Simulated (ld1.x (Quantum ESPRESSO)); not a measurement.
# Pseudopotential generation for Cu: PAW, LDA (PZ)

Do these settings give a usable potential? It is generated, then checked for transferability, scattering, ghosts and hardness.

Method: ld1.x (Quantum ESPRESSO) 7.5, LDA (PZ), scalar-relativistic.

## 1. Settings

Typed settings, in words:

```
element                 : copper (Cu, Z = 29)
type                    : PAW
frozen core             : [Ne] 3s2
valence charge          : 17
reference configuration : 3p6 3d10 4s0 4p0 (charge +1)
partial waves           : 4s (bound, empty): rcut 1.50, rcutus 1.70 bohr; 4s channel at -0.55 Ry: rcut 1.50, rcutus 1.70 bohr; 3p (bound): rcut 1.20, rcutus 1.40 bohr; 4p (bound, empty): rcut 1.20, rcutus 1.40 bohr; 3d (bound): rcut 1.35, rcutus 1.70 bohr; 3d channel at 3.45 Ry: rcut 1.35, rcutus 1.70 bohr
local potential         : all-electron potential smoothed inside 1.15 bohr (lloc = -1)
core correction         : Bessel-smoothed model core, default radius (core density twice the valence density)
augmentation charge     : PSQ, inside the norm-conserving radii
```

## 2. Generating the potential

Cu.in

```
 &input
   title='Cu', zed=29., rel=1, dft='PZ', iswitch=3,
   config='[Ar] 3d10 4s0 4p0',
   nld=3, rlderiv=1.85, eminld=-8.0, emaxld=5.0, deld=0.04
 /
 &inputp
   pseudotype=3, lpaw=.true., tm=.true., lloc=-1, rcloc=1.15,
   nlcc=.true., new_core_ps=.true.,
   which_augfun='PSQ', rmatch_augfun_nc=.true.,
   file_pseudopw='Cu.UPF', file_wfcaegen='ae.wfc', file_wfcncgen='nc.wfc', file_beta='beta', file_chi='chi', file_wfcusgen='us.wfc'
 /
6
4S  1  0   0.00   0.00  1.50  1.70  0.0
4S  1  0   0.00  -0.55  1.50  1.70  0.0
3P  2  1   6.00   0.00  1.20  1.40  0.0
4P  3  1   0.00   0.00  1.20  1.40  0.0
3D  3  2  10.00   0.00  1.35  1.70  0.0
3D  3  2   0.00   3.45  1.35  1.70  0.0
 &test
   configts(1)='3p6 3d10 4s0 4p0'
 /
```

Command:

```
$ ld1.x < Cu.in > Cu.out
```

What the program wrote to Cu.out (without the banner and most projector matrices):

```text
     Program LD1 v.7.5
     --------------------------- All-electron run ----------------------------

     Cu
     scalar relativistic calculation

     atomic number is 29.00
     dft =PZ   lsd =0 sic =0 latt =0  beta=0.20 tr2=1.0E-14
     Exchange-correlation= PZ
                           (   1   1   0   0   0   0   0)
     mesh =1199 r(mesh) = 100.25372 a.u. xmin = -7.00 dx = 0.01250
     1 Ry =  13.60569312 eV, c = 137.03599908

     n l     nl                  e(Ry)          e(Ha)          e(eV)
     1 0     1S 1( 2.00)      -649.8806      -324.9403     -8842.0764
     2 0     2S 1( 2.00)       -78.5580       -39.2790     -1068.8357
     2 1     2P 1( 6.00)       -67.9784       -33.9892      -924.8939
     3 0     3S 1( 2.00)        -9.0283        -4.5141      -122.8362
     3 1     3P 1( 6.00)        -5.9348        -2.9674       -80.7473
     3 2     3D 1(10.00)        -1.0295        -0.5147       -14.0067
     4 0     4S 1( 0.00)        -0.8936        -0.4468       -12.1583
     4 1     4P 1( 0.00)        -0.4875        -0.2437        -6.6326

     final scf error:  2.1E-15 reached in  29 iterations

     Etot =   -3303.898252 Ry,   -1651.949126 Ha,  -44951.825730 eV

     Ekin =    3351.688052 Ry,    1675.844026 Ha,   45602.039076 eV
     Encl =   -7943.289819 Ry,   -3971.644909 Ha, -108073.963663 eV
     Eh   =    1417.166826 Ry,     708.583413 Ha,   19281.536944 eV
     Exc  =    -129.463311 Ry,     -64.731656 Ha,   -1761.438086 eV

     normalization and overlap integrals

     s(1S/1S) =  1.000000  <r> =   0.0522  <r2> =    0.0037  r(max) =   0.0341
     s(2S/2S) =  1.000000  <r> =   0.2356  <r2> =    0.0655  r(max) =   0.1960
     s(2P/2P) =  1.000000  <r> =   0.2066  <r2> =    0.0524  r(max) =   0.1585
     s(3S/3S) =  1.000000  <r> =   0.7140  <r2> =    0.5902  r(max) =   0.6112
     s(3P/3P) =  1.000000  <r> =   0.7513  <r2> =    0.6691  r(max) =   0.6189
     s(3D/3D) =  1.000000  <r> =   1.0139  <r2> =    1.4171  r(max) =   0.6036
     s(4S/4S) =  1.000000  <r> =   2.5540  <r2> =    7.5110  r(max) =   2.1069
     s(4P/4P) =  1.000000  <r> =   3.3611  <r2> =   13.1631  r(max) =   2.7393

     ------------------------ End of All-electron run ------------------------

     --------------------- Generating PAW atomic setup --------------------

      Generating local potential from pseudized AE potential:
      Matching radius rcloc =   1.1500

      Local pseudo, rcloc= 1.142 Estimated cut-off energy=    18.71 Ry

      Computing core charge for nlcc:

       r > 0.33 : true rho core
      Core charge pseudized with two Bessel functions
      Integrated core pseudo-charge :   9.47
      Wfc-us  4S rcutus= 1.704  Estimated cut-off energy=    41.37 Ry
      Wfc-us  4S rcutus= 1.704  Estimated cut-off energy=    14.53 Ry
      Wfc-us  3P rcutus= 1.395  Estimated cut-off energy=    43.98 Ry
      Wfc-us  4P rcutus= 1.395  Estimated cut-off energy=    83.51 Ry
      Wfc-us  3D rcutus= 1.704  Estimated cut-off energy=    40.31 Ry
      Wfc-us  3D rcutus= 1.704  Estimated cut-off energy=    37.19 Ry

     Required augmentation: PSQ   radius:    1.700000

     Q pseudized with Bessel functions
     Expected ecutrho=     231.3057 due to l1=  1   l2=  2

     Estimated PAW energy = -392.173177 Ryd

     The PAW screened D coefficients
     5.35769    -1.17313     0.00000     0.00000     0.00000     0.00000
    -1.17313     0.58253     0.00000     0.00000     0.00000     0.00000
     0.00000     0.00000    -4.11169     0.18652     0.00000     0.00000
     0.00000     0.00000     0.18652    -0.42786     0.00000     0.00000
     0.00000     0.00000     0.00000     0.00000    -1.42045     0.12613
     0.00000     0.00000     0.00000     0.00000     0.12613     0.64947

     The PAW descreened D coefficients (US)
    -3.90828     1.29313     0.00000     0.00000     0.00000     0.00000
     1.29313     1.27820     0.00000     0.00000     0.00000     0.00000
     0.00000     0.00000     4.03553    -0.91519     0.00000     0.00000
     0.00000     0.00000    -0.91519    -2.93129     0.00000     0.00000
     0.00000     0.00000     0.00000     0.00000     6.91502     4.45483
     0.00000     0.00000     0.00000     0.00000     4.45483     2.68851

     ------------------- End of pseudopotential generation -------------------

     [... the all-electron block is printed once more ...]


     Computing logarithmic derivative in   1.84776

       Warning: n=1, l=0 expected 0 nodes, found 1
       Setting wfc to zero for this iteration
       (This warning will only be printed once per wavefunction)

       Zero norm: self consistency problem; state:  3 (l=  0, j=0.0)
     Computing logarithmic derivative in   1.84776
     Computing the partial wave expansion
     R is outside the sphere for l=    0 j= 0.00
     R is outside the sphere for l=    0 j= 0.00
     R is outside the sphere for l=    1 j= 0.00
     R is outside the sphere for l=    1 j= 0.00
     R is outside the sphere for l=    2 j= 0.00
     R is outside the sphere for l=    2 j= 0.00

     ---------------------- Testing the pseudopotential ----------------------

     Cu
     scalar relativistic calculation

     atomic number is 29.00   valence charge is 17.00
     dft = SLA  PZ   NOGX NOGC   lsd =0 sic =0 latt =0  beta=0.20 tr2=1.0E-14
     mesh =1199 r(mesh) = 100.25372 xmin = -7.00 dx = 0.01250

     n l     nl             e AE (Ry)        e PS (Ry)    De AE-PS (Ry)
     2 1     3P   1( 6.00)       -5.93481       -5.93482        0.00000
     3 2     3D   1(10.00)       -1.02947       -1.02948        0.00001
     1 0     4S   1( 0.00)       -0.89362       -0.89362        0.00000
     3 1     4P   1( 0.00)       -0.48749       -0.48748       -0.00000

     eps = 8.4E-15  iter =  4

     Etot =   -3303.898252 Ry,   -1651.949126 Ha,  -44951.825730 eV
     Etotps =  -392.173179 Ry,    -196.086590 Ha,   -5335.787928 eV

     Ekin =     369.752565 Ry,     184.876282 Ha,    5030.739928 eV
     Encl =    -896.182732 Ry,    -448.091366 Ha,  -12193.187235 eV
     Ehrt =     263.720295 Ry,     131.860147 Ha,    3588.097402 eV
     Ecxc =    -129.463307 Ry,     -64.731653 Ha,   -1761.438023 eV
     (Ecc =     -46.378637 Ry,     -23.189318 Ha,    -631.013501 eV)

     ---------------------- End of pseudopotential test ----------------------
```

Wall time 6.2 s (1 thread, shared host). This counts the later configuration tests of the new file too.

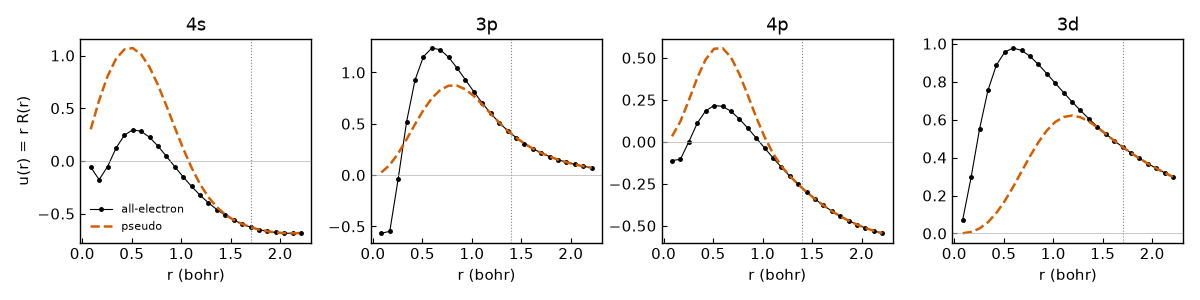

All-electron and pseudo partial waves (4s, 3p, 4p, 3d), with the matching radii dotted. The curves join 26 sampled radii, too few to resolve the innermost nodes.

(Continued in part 2 of 2.)
